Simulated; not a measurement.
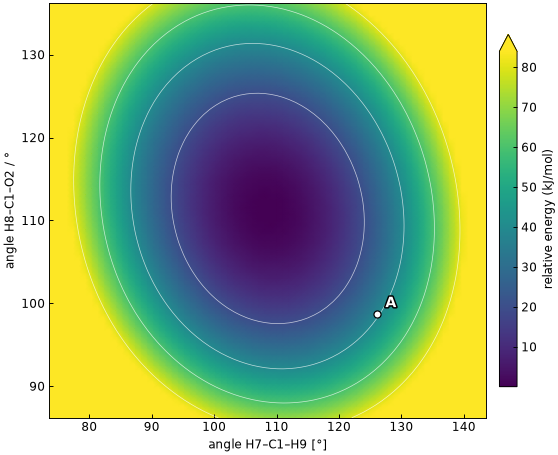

C₂H₄ClNOSi, SMILES CO[SiH](Cl)C#N. First axis: angle H7–C1–H9. Second axis: angle H8–C1–O2. Nothing is relaxed (all other coordinates rigid). Grid: 9 × 9 points. Energies: kJ/mol, counted from the lowest grid point. The calculation used an electronic-structure code, RKS PBE0-D4/def2-SVP.

In the figure: a smooth colour map with a few white contour lines, one colour for all values above the top of the scale, the point A. Between grid points the surface is interpolated.

**Which way does the force act at A, and how strong is it?**

A, at angle H7–C1–H9 = 126.1°, angle H8–C1–O2 = 98.7°, is not a stationary point. The computed force is 2.8 kJ/mol for each degree towards smaller values of angle H7–C1–H9 and 2.5 kJ/mol for each degree towards larger values of angle H8–C1–O2.

The run behind this (10 atoms in its input) took 9.2 min of wall time on one thread of Arm Neoverse V1. The host was shared with other jobs. The program was a development build.
